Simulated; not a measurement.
# SiC/AlN/ZrB2: a contact from a semiconductor to a metal, part 2 of 5

Wanted: barrier heights, local density of states and T(E) for SiC/AlN/ZrB2. The semiconductor is SiC zinc blende(111), undoped, with its far face capped by hydrogen, and the metal is ZrB2 AlB2(0001), with AlN wurtzite(0001) between them (whole bilayers). After relaxation the nearest pair at the metal is Zr–Al at 3.10 Å, at a slant. The common net has a side of 3.097 Å, which strains the semiconductor by +0.0 %, the layer between by -1.1 % and the metal by -2.6 %, against typed lattice constants near PBE's. The first steps treat the bulk crystals alone.

PBE DFT, plane waves, PAW files (the session's first sound run).

So far. Step 2 (The strained electrode, 6 atoms, electrode SiC zinc …): Little changed from the start: no atom moved by 0.005 Å and no cell edge by 0.1 %.

### Step 4. Relaxation

System of this step: SiC/AlN/ZrB2. The cell holds 22 atoms: 3 C, 3 Si, 4 N, 4 Al, 3 Zr, 4 B and 1 H. Cell: a = 3.097 Å, b = 3.097 Å, c = 41.393 Å, α = 90.0°, β = 90.0°, γ = 120.0°. Vacuum lies along c.

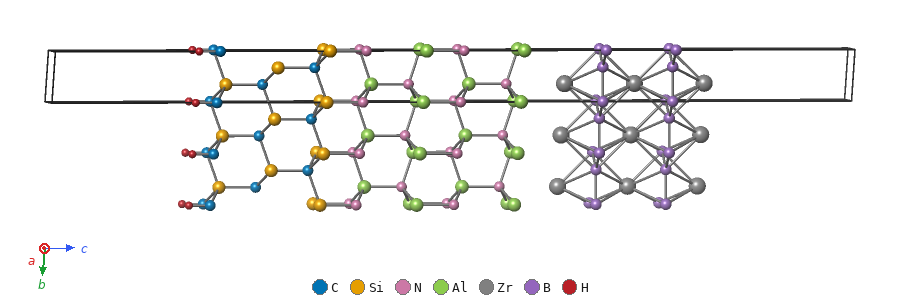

The cell of this step (carbon blue, silicon orange, nitrogen pink, aluminium green, zirconium grey, boron purple, hydrogen red). Bonds to atoms that aren't drawn are left out. 1×3×1 cells are drawn. Some periodic images of atoms are drawn too.

The bonds at the contact set its dipole, and with it the barrier heights, so the interface is relaxed first in a short slab. The dipole correction removes the field between the unlike outer faces.

File input.yaml:

```yaml
crystal:
  lattice:
    - [3.097, 0.0, 0.0]
    - [-1.5485, 2.6820806755, 0.0]
    - [0.0, 0.0, 41.3933315741]
  atoms:
    - { symbol: C, position: [0.0, 0.0, 0.1932678452] }
    - { symbol: Si, position: [0.33333333, 0.66666667, 0.2085412424] }
    - { symbol: C, position: [0.33333333, 0.66666667, 0.2543614337] }
    - { symbol: Si, position: [0.66666667, 0.33333333, 0.2696348309] }
    - { symbol: C, position: [0.66666667, 0.33333333, 0.3154550223] }
    - { symbol: Si, position: [0.0, 0.0, 0.3307284194] }
    - { symbol: "N", position: [0.0, 0.0, 0.3759047782] }
    - { symbol: Al, position: [0.33333333, 0.66666667, 0.3903209102] }
    - { symbol: "N", position: [0.33333333, 0.66666667, 0.4369900831] }
    - { symbol: Al, position: [0.0, 0.0, 0.4514062151] }
    - { symbol: "N", position: [0.0, 0.0, 0.4980753881] }
    - { symbol: Al, position: [0.33333333, 0.66666667, 0.51249152] }
    - { symbol: "N", position: [0.33333333, 0.66666667, 0.559160693] }
    - { symbol: Al, position: [0.0, 0.0, 0.573576825] }
    - { symbol: Zr, position: [0.33333333, 0.66666667, 0.632073101] }
    - { symbol: B, position: [0.66666667, 0.33333333, 0.6757378644] }
    - { symbol: B, position: [0.0, 0.0, 0.6757378644] }
    - { symbol: Zr, position: [0.33333333, 0.66666667, 0.7194026279] }
    - { symbol: B, position: [0.66666667, 0.33333333, 0.7630673913] }
    - { symbol: B, position: [0.0, 0.0, 0.7630673913] }
    - { symbol: Zr, position: [0.33333333, 0.66666667, 0.8067321548] }
    - { symbol: H, position: [0.0, 0.0, 0.1666935165] }
kpoints:
  mp_grid: { grid: [8, 8, 1] }
scf:
  occupations: { method: fermi_dirac, width: 0.1 }
  max_iter: 150
hamiltonian:
  xc: pbe
efield:
  axis: 3
  dipole_correction: true
relax:
  f_tol: 0.04
  max_steps: 60
output:
  forces: true
```

Command:

```bash
> dft run input.yaml --threads 4 --pin off --max-ram 10240MiB --backend cpu --events-out ev --progress --plain --runs-dir out
```

Numbers of over 12 decimals in the logs are rounded to 6 here.

What it wrote:

```text
[...]
Crystal: 22 atoms, lattice volume = 343.830 Å³
Basis set: ecut = 420 eV, 6691 PW (Γ), exchange–correlation on 48×48×576 points (8 copies of the dense FFT grid, shifted against one another)
Bands: 75, of which v1, the nominal top of the filled ones, is band 53 counted from 1 (52 counted from 0)
Symmetry: 6 space group operations
[...]
k-points: 10 of 64 (time reversal used)
[...]
SCF iter   1: F=—  HF=-19554.507242 eV  |F-HF|=—  |Δ(HF+E_count)|=         —  Δρ=6.98e-3  dr2=1.52e1  ethr=1.77e-3  p=-0.063 e·Å  D=-3.32e-2 V/Å  ΔV_dip=1.37 eV  dr2_dipole=1.03e1  V_vac-E_F(+/−)=5.45/4.11 eV  ⟨swp⟩=11.0  Hψ=4565  notcnv=0  defer=52
efield: sawtooth ramp at fractional position 0.9367 (placed from the atoms, in the widest stretch of the axis that holds none; the zero of the levels goes with the place), width 0.1000; the density the first Hamiltonian is built on has a dipole p = -0.063 e·Å; the dipole correction subtracts the counter field D = -3.32e-2 V/Å, which shifts the + side's vacuum level by +1.37 eV against the − side's; the planar-averaged density in the ramp window peaks in size at 4.9e-4 e/Å³
[...]
SCF iter   2: F=—  HF=-19561.087168 eV  |F-HF|=—  |Δ(HF+E_count)|=    6.58e0  Δρ=4.87e-2  dr2=9.95e2  ethr=1.77e-3  p=-0.018 e·Å  D=-9.37e-3 V/Å  ΔV_dip=0.39 eV  dr2_dipole=5.78e2  V_vac-E_F(+/−)=5.61/5.22 eV  ⟨swp⟩=9.4  Hψ=2245  notcnv=0  defer=114  recentre
[...]
SCF iter  16: F=-19553.684079 eV  HF=-19553.684112 eV  |F-HF|=3.31e-5  |Δ(HF+E_count)|=   5.41e-7  Δρ=1.69e-5  dr2=1.61e-5  ethr=3.81e-8  p=-0.106 e·Å  D=-5.60e-2 V/Å  ΔV_dip=2.32 eV  dr2_dipole=1.75e-5  V_vac-E_F(+/−)=4.51/2.19 eV  ⟨swp⟩=3.8  Hψ=2503  notcnv=0
WARN: efield: at this solve's end the planar-averaged density reaches 1.39e-4 e/Å³ inside the ramp window [0.9126, 0.0609] (bound 1e-5 e/Å³); the window's nearer edge stands 4.38 Å from this solve's nearest atom along the axis. Its work functions, free energy, forces, stress, dipole, levels and responses can be off, and this figure does not tell by how much. The cell may have no vacuum along `efield.axis`. A short vacuum, a low `basis.ecutwfc` or `basis.ecutrho_ratio` and negative occupations (`scf.occupations.method`) can put density there. See the manual's quickstart, § The vacuum guard
SCF 1 converged in 16 iterations: F = -19553.684079 eV  dr2 = 1.61e-5
[...]
relax step   1: F+E_penalty+E_count = -19553.68407910 eV  Δ(F+E_penalty+E_count) = +0.000e0 eV  max|allowed force component| = 1.217e0 eV/Å  Δτ_max = 0.0000 Å  (16 SCF iters, dr2 threshold 4.00e-5 eV, accepted)
[...]
SCF iter   1: F=—  HF=-19554.009855 eV  |F-HF|=—  |Δ(HF+E_count)|=         —  Δρ=8.82e-3  dr2=2.09e0  ethr=2.01e-3  p=-0.106 e·Å  D=-5.60e-2 V/Å  ΔV_dip=2.32 eV  dr2_dipole=1.14e-1  V_vac-E_F(+/−)=4.54/2.23 eV  ⟨swp⟩=1.0  Hψ=3076  notcnv=0  defer=64
efield: sawtooth ramp at fractional position 0.9367 (handed on by an earlier solve), width 0.1000; the density the first Hamiltonian is built on has a dipole p = -0.106 e·Å; the dipole correction subtracts the counter field D = -5.60e-2 V/Å, which shifts the + side's vacuum level by +2.32 eV against the − side's; the planar-averaged density in the ramp window peaks in size at 9.9e-5 e/Å³
[...]
SCF iter   2: F=—  HF=-19553.915371 eV  |F-HF|=—  |Δ(HF+E_count)|=   9.45e-2  Δρ=5.54e-3  dr2=3.35e-1  ethr=1.99e-3  p=-0.143 e·Å  D=-7.54e-2 V/Å  ΔV_dip=3.12 eV  dr2_dipole=2.73e-3  V_vac-E_F(+/−)=4.32/1.20 eV  ⟨swp⟩=4.5  Hψ=1604  notcnv=0  defer=73
[...]
SCF iter   7: F=-19553.839388 eV  HF=-19553.839399 eV  |F-HF|=1.11e-5  |Δ(HF+E_count)|=   1.56e-5  Δρ=3.57e-5  dr2=1.54e-5  ethr=8.81e-8  p=-0.115 e·Å  D=-6.06e-2 V/Å  ΔV_dip=2.51 eV  dr2_dipole=1.95e-6  V_vac-E_F(+/−)=4.50/2.00 eV  ⟨swp⟩=4.5  Hψ=2360  notcnv=0
[...]
SCF 2 converged in 7 iterations: F = -19553.839388 eV  dr2 = 1.54e-5
relax step   2: F+E_penalty+E_count = -19553.83938795 eV  Δ(F+E_penalty+E_count) = -1.553e-1 eV  max|allowed force component| = 8.281e-1 eV/Å  Δτ_max = 0.1912 Å  (7 SCF iters, dr2 threshold 9.25e-5 eV, accepted)
[...]
SCF iter   6: F=-19553.945808 eV  HF=-19553.945827 eV  |F-HF|=1.86e-5  |Δ(HF+E_count)|=   1.20e-5  Δρ=5.46e-5  dr2=2.17e-5  ethr=4.08e-8  p=-0.117 e·Å  D=-6.18e-2 V/Å  ΔV_dip=2.56 eV  dr2_dipole=9.52e-6  V_vac-E_F(+/−)=4.51/1.95 eV  ⟨swp⟩=5.0  Hψ=2505  notcnv=0
[...]
SCF 3 converged in 6 iterations: F = -19553.945808 eV  dr2 = 2.17e-5
relax step   3: F+E_penalty+E_count = -19553.94580803 eV  Δ(F+E_penalty+E_count) = -1.064e-1 eV  max|allowed force component| = 5.272e-1 eV/Å  Δτ_max = 0.1093 Å  (6 SCF iters, dr2 threshold 4.29e-5 eV, accepted)
[...]
relax step   4: F+E_penalty+E_count = -19553.95449340 eV  Δ(F+E_penalty+E_count) = -8.685e-3 eV  max|allowed force component| = 8.688e-1 eV/Å  Δτ_max = 0.0414 Å  (6 SCF iters, dr2 threshold 1.00e-4 eV, accepted)
[...]
relax step   5: F+E_penalty+E_count = -19553.97146727 eV  Δ(F+E_penalty+E_count) = -1.697e-2 eV  max|allowed force component| = 1.635e-1 eV/Å  Δτ_max = 0.0530 Å  (6 SCF iters, dr2 threshold 1.00e-4 eV, accepted)
[...]
relax step   6: F+E_penalty+E_count = -19553.97400856 eV  Δ(F+E_penalty+E_count) = -2.541e-3 eV  max|allowed force component| = 7.343e-2 eV/Å  Δτ_max = 0.0218 Å  (6 SCF iters, dr2 threshold 1.67e-6 eV, accepted)
SCF iter   1: F=—  HF=-19553.974056 eV  |F-HF|=—  |Δ(HF+E_count)|=         —  Δρ=4.84e-4  dr2=4.14e-3  ethr=1.18e-5  p=-0.117 e·Å  D=-6.17e-2 V/Å  ΔV_dip=2.55 eV  dr2_dipole=1.70e-3  V_vac-E_F(+/−)=4.50/1.95 eV  ⟨swp⟩=2.5  Hψ=1494  notcnv=0  defer=77
[...]
SCF iter   7: F=-19553.974216 eV  HF=-19553.974216 eV  |F-HF|=1.21e-9  |Δ(HF+E_count)|=   3.11e-8  Δρ=2.26e-6  dr2=3.80e-8  ethr=9.52e-11  p=-0.117 e·Å  D=-6.17e-2 V/Å  ΔV_dip=2.55 eV  dr2_dipole=1.81e-11  V_vac-E_F(+/−)=4.50/1.95 eV  ⟨swp⟩=5.0  Hψ=2534  notcnv=0
[...]
SCF 7 converged in 7 iterations: F = -19553.974216 eV  dr2 = 3.80e-8
relax step   7: F+E_penalty+E_count = -19553.97421617 eV  Δ(F+E_penalty+E_count) = -2.076e-4 eV  max|allowed force component| = 4.557e-3 eV/Å  Δτ_max = 0.0057 Å  (7 SCF iters, accepted)
SCF converged after 7 iterations
Free energy (F): -19553.974216 eV
[...]
Internal energy: -19553.869946 eV  (E = F + TS)
E sigma→0 (E₀):  -19553.922081 eV
Entropy (-TS):   -0.104271 eV (-4.740 meV/atom)
Fermi energy:    7.314284 eV
Dipole field:    D = -0.061701 V/Å  (p = -0.117240 e·Å, saw-weighted, corrected)
Work function:   Φ+ = 4.4995 eV (in doubt: plateau slope 1.5e-2 eV/Å)   Φ− = 1.9479 eV
Levels:          The Fermi level and band energies are counted from a zero that moves with the ramp; work functions are not
Vacuum region:   at the solve's end the planar-averaged density reaches 1.37e-4 e/Å³ inside the ramp window [0.9126, 0.0609] (bound 1e-5 e/Å³)
[...]
--- Forces (eV/Å), atoms counted from 1 ---
  atom   1  C      0.00000000    -0.00000000    -0.00069329
  atom   2  Si     0.00000000     0.00000000    -0.00138229
  atom   3  C      0.00000000    -0.00000000     0.00238536
  atom   4  Si     0.00000000     0.00000000    -0.00454744
  atom   5  C      0.00000000    -0.00000000     0.00354702
  atom   6  Si     0.00000000     0.00000000     0.00013365
  atom   7  N      0.00000000    -0.00000000    -0.00017495
  atom   8  Al     0.00000000     0.00000000     0.00357222
  atom   9  N      0.00000000     0.00000000     0.00015474
  atom  10  Al     0.00000000    -0.00000000     0.00143855
  atom  11  N      0.00000000    -0.00000000    -0.00198536
  atom  12  Al     0.00000000     0.00000000    -0.00410482
  atom  13  N      0.00000000     0.00000000    -0.00341835
  atom  14  Al    -0.00000000    -0.00000000     0.00402514
  atom  15  Zr     0.00000000    -0.00000000     0.00149091
  atom  16  B      0.00000000    -0.00000000    -0.00206016
  atom  17  B      0.00000000     0.00000000     0.00008155
  atom  18  Zr     0.00000000     0.00000000     0.00105440
  atom  19  B     -0.00000000    -0.00000000     0.00047977
  atom  20  B     -0.00000000     0.00000000     0.00082164
  atom  21  Zr    -0.00000000     0.00000000    -0.00027710
  atom  22  H      0.00000000     0.00000000    -0.00033145
  max |Σ_I F_I| component: 2.10e-4 eV/Å
--- Relaxed structure (7 steps of the walk, 7 accepted, 0 SCFs on fresh bases) ---
  F+E_penalty+E_count = -19553.97421617 eV   max|allowed force component| = 4.557e-3 eV/Å
  atoms:
    - { symbol: C, position: [1.9290132292957436e-17, -2.607341946757985e-17, 0.193727] }
    - { symbol: Si, position: [0.333333, 0.666667, 0.208075] }
    - { symbol: C, position: [0.333333, 0.666667, 0.253935] }
    - { symbol: Si, position: [0.666667, 0.333333, 0.268844] }
    - { symbol: C, position: [0.666667, 0.333333, 0.315051] }
    - { symbol: Si, position: [1.587049829343958e-17, -2.607341946757985e-17, 0.329192] }
    - { symbol: N, position: [1.3500841330432092e-17, -2.607341946757985e-17, 0.372985] }
    - { symbol: Al, position: [0.333333, 0.666667, 0.389350] }
    - { symbol: N, position: [0.333333, 0.666667, 0.434430] }
    - { symbol: Al, position: [1.760367171304647e-17, -2.607341946757985e-17, 0.450881] }
    - { symbol: N, position: [1.4921958432589423e-17, -2.607341946757985e-17, 0.495985] }
    - { symbol: Al, position: [0.333333, 0.666667, 0.512400] }
    - { symbol: N, position: [0.333333, 0.666667, 0.557479] }
    - { symbol: Al, position: [2.010194205674902e-17, -2.607341946757985e-17, 0.574510] }
    - { symbol: Zr, position: [0.333333, 0.666667, 0.635667] }
    - { symbol: B, position: [0.666667, 0.333333, 0.677727] }
    - { symbol: B, position: [2.205565945521957e-17, -2.6073419467579845e-17, 0.677811] }
    - { symbol: Zr, position: [0.333333, 0.666667, 0.721260] }
    - { symbol: B, position: [0.666667, 0.333333, 0.764779] }
    - { symbol: B, position: [2.1457976884391638e-17, -2.607341946757985e-17, 0.764792] }
    - { symbol: Zr, position: [0.333333, 0.666667, 0.806542] }
    - { symbol: H, position: [1.9042513137361667e-17, -2.607341946757985e-17, 0.167008] }
```

Run time: 39 s. Hardware: 4 threads of Arm Neoverse V2, shared host; peak memory 0.98 GiB.

This run has no spin polarisation although its electron count is odd.

Relaxation path:

```csv
step,energy less that of the first step (eV),largest force component (eV/Å)
1,0.0000,1.2165
2,-0.1553,0.8281
3,-0.2617,0.5272
4,-0.2704,0.8688
5,-0.2874,0.1635
6,-0.2899,0.0734
7,-0.2901,0.0046
```

The run keeps the 6 symmetry operations that it works with, so distortions that break them were not tested.

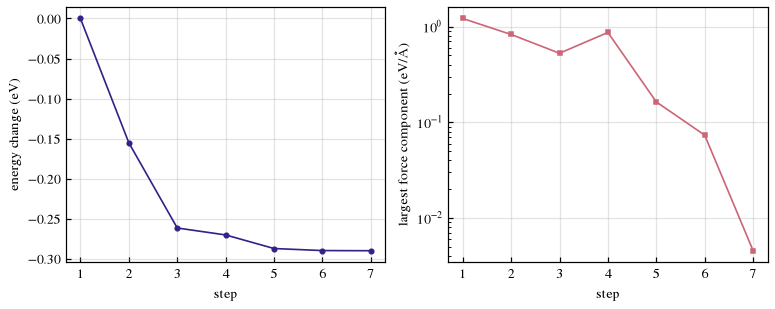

Energy and largest force along the relaxation.

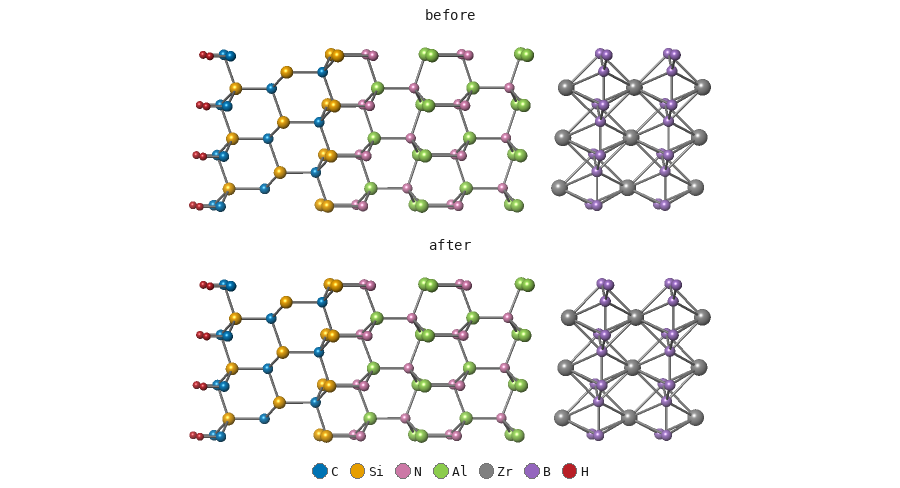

Before and after, at one scale. Bonds to atoms that aren't drawn are left out.

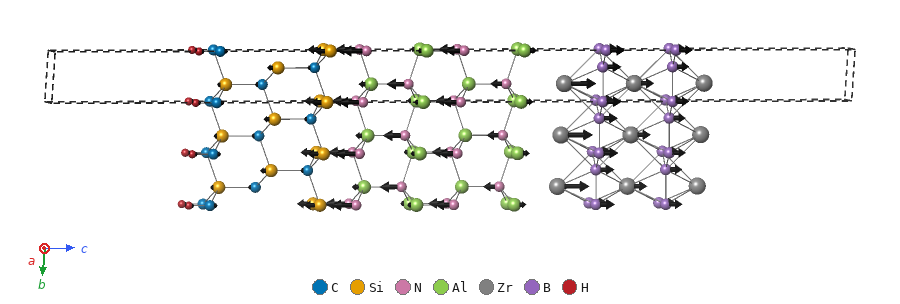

Displacements in the relaxation, exaggerated; the longest in the cell stands for 0.15 Å. Bonds to atoms that aren't drawn are left out. 1×3×1 cells are drawn. Some periodic images of atoms are drawn too.

The atoms that moved most (Å):

```csv
atom,dx,dy,dz,length
Zr15,0.000,0.000,0.149,0.149
N7,0.000,0.000,-0.121,0.121
N9,0.000,0.000,-0.106,0.106
N11,0.000,0.000,-0.087,0.087
B17,0.000,0.000,0.086,0.086
B16,0.000,0.000,0.082,0.082
Zr18,0.000,0.000,0.077,0.077
B20,0.000,0.000,0.071,0.071
```

This step gave:

- free energy: -19553.9742 eV
- Fermi energy: 7.314 eV

The largest force component on a free atom ends at 0.0046 eV/Å. At one or more of this run's solves the program warned of density in the dipole ramp over its bound, where dipole, forces and levels can be off.

(Part 2 of 5 ends here.)

[Logs are printed without paths, hosts, clocks, repeated set-up lines and the standing remarks that a program may print on its own settings, such as how far it seeks lower states.]

[Hosts, paths, dates, database ids (printed as entryN), source tags and the programs' standing remarks are cut or masked in the printed files.]
